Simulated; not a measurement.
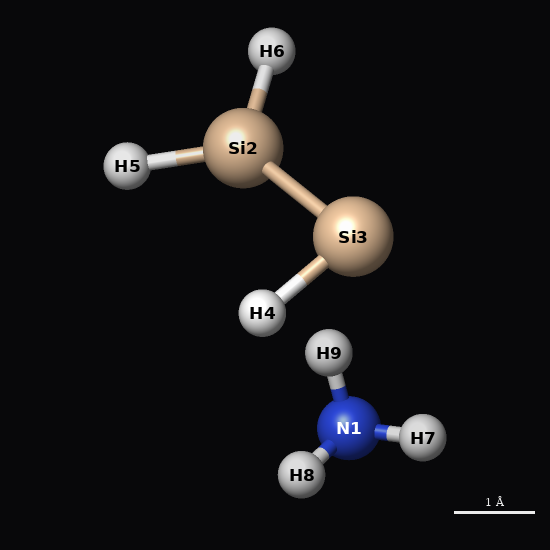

State: charge −1, singlet. The geometry was computed by an optimisation with PBE0-D4/def2-TZVPD. No frequency run is at hand to confirm it as a minimum.

Which atoms are bonded, and how long are the bonds?

```csv
bond,length (Å)
N1–H7,1.016
N1–H8,1.016
N1–H9,1.023
Si2–Si3,2.190
Si2–H5,1.507
Si2–H6,1.506
Si3–H4,1.541
```

Cost: the PBE0-D4/def2-TZVPD run behind this (9 atoms in its input) took 51 s on 2 threads of AMD EPYC 7B13. The host was shared with other jobs. The program was a development build.
